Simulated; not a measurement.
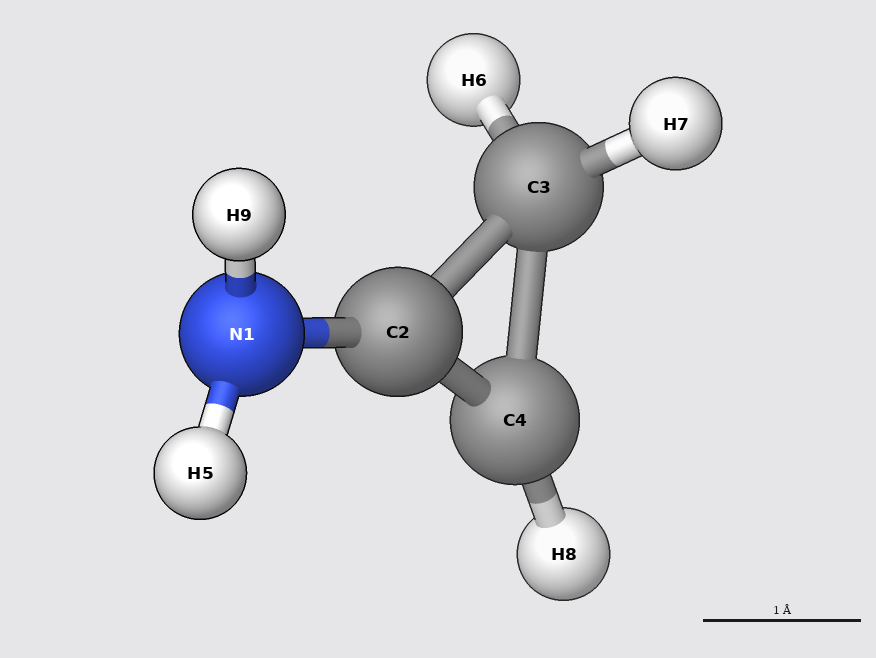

Orthographic view with a scale bar. Computed geometry: PBE0-D4/def2-TZVP optimisation. No frequency run is at hand to confirm it as a minimum.

Give an XYZ file in the frame of the picture: x to the right, y up, z towards the viewer, origin at the mean of the atomic positions.

```xyz
9
C3H5N
N   -1.19  -0.20   1.02
C   -0.19  -0.19   0.11
C    0.71   0.74  -0.61
C    0.56  -0.75  -0.79
H   -1.45  -1.10   1.40
H    0.30   1.42  -1.36
H    1.59   1.14  -0.10
H    0.87  -1.61  -1.35
H   -1.20   0.56   1.68
```

Cost: the PBE0-D4/def2-TZVP run behind this (9 atoms in its input) took 9 s of wall time on 2 threads of Intel Xeon 6975P-C. The host was shared, and the program was a development build.
